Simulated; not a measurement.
```xyz
13

Ga   -1.0257    0.1916   -0.5786
C     1.6862   -0.7181    0.6789
C    -1.2722   -1.2906   -1.5324
H     0.7648   -1.2345    0.9592
C    -0.8846    1.8143    0.4611
H     2.5186   -1.4058    0.8253
H     1.6622   -0.4328   -0.3757
H     1.8261    0.1641    1.3025
H    -0.5336   -2.0824   -1.5451
H    -2.1369   -1.4120   -2.1734
H     0.0093    2.3753    0.1867
H    -1.7579    2.4403    0.2635
H    -0.8565    1.5904    1.5280
```

The product side of a reaction path; geometry: PBE0-D4/def2-TZVP.

These are results of an electronic-structure code, RKS PBE0-D4/def2-TZVPP, not measurements.

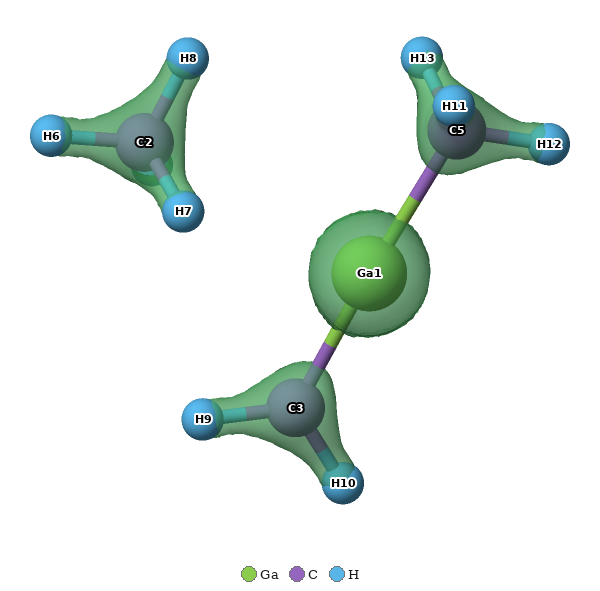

C2H5Ga···CH4. Isosurface of the total electron density at 1.5 e/Å³ (green), seen at a tilt.

What does this surface tell about the bonding?

At this value the surface falls into four separate pieces. It bridges the sampled C–H (1.08 Å) contacts, where the density stays above the isovalue. It is pinched off along the sampled C···Ga (3.12 Å), C–Ga (1.78 Å) and C–Ga (1.93 Å) contacts. On the grid the lowest density along these lines, outside the cores, is 0.06 e/Å³ (C···Ga, 3.12 Å), 1 e/Å³ (C–Ga, 1.78 Å), 1.9 e/Å³ (C–H, 1.08 Å) and 0.83 e/Å³ (C–Ga, 1.93 Å).

Timing: the PBE0-D4/def2-TZVPP run behind this (13 atoms in its input) needed 2.5 s on 8 threads of Intel Xeon Platinum 8488C. Command: `dft run in.yaml --threads 8 --pin off --events-out ev --progress --plain --max-ram 19148MiB`. The host was shared, so the time is rough. The program was a development build.
